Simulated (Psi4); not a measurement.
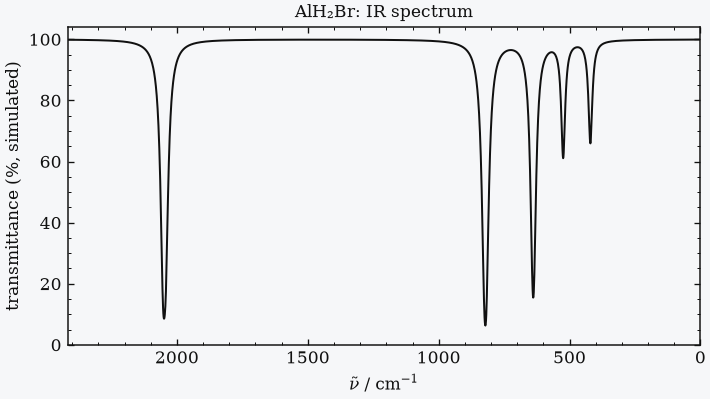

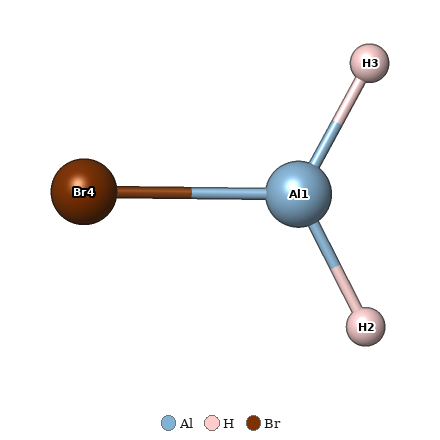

Infrared spectrum of AlH₂Br, SMILES [H][Al]([H])[Br], singlet. Unscaled harmonic wavenumbers and double-harmonic intensities, HF/cc-pVTZ in Psi4 1.11, at a geometry relaxed at this level, isolated molecule. Lorentzian lines of 16 cm⁻¹ full width. Close modes add up in the curve.

Which lines are the most intense?

821.6 cm⁻¹ (372.7 km/mol), 2050.6 cm⁻¹ (253.5 km/mol) and 638.7 cm⁻¹ (251.2 km/mol).

List the modes.

```
  cm⁻¹  km/mol
 420.4    55.4
 524.3    64.8
 638.7   251.2
 821.6   372.7
2044.0   122.7
2050.6   253.5
```

Known limits of this run: Hartree-Fock puts harmonic wavenumbers well above measured bands, often by about a tenth and by far more where static correlation matters.

The Psi4 run behind this (4 atoms in its input) took 47 s on one thread of Intel Xeon 6975P-C (Granite Rapids). The host was shared with other jobs.
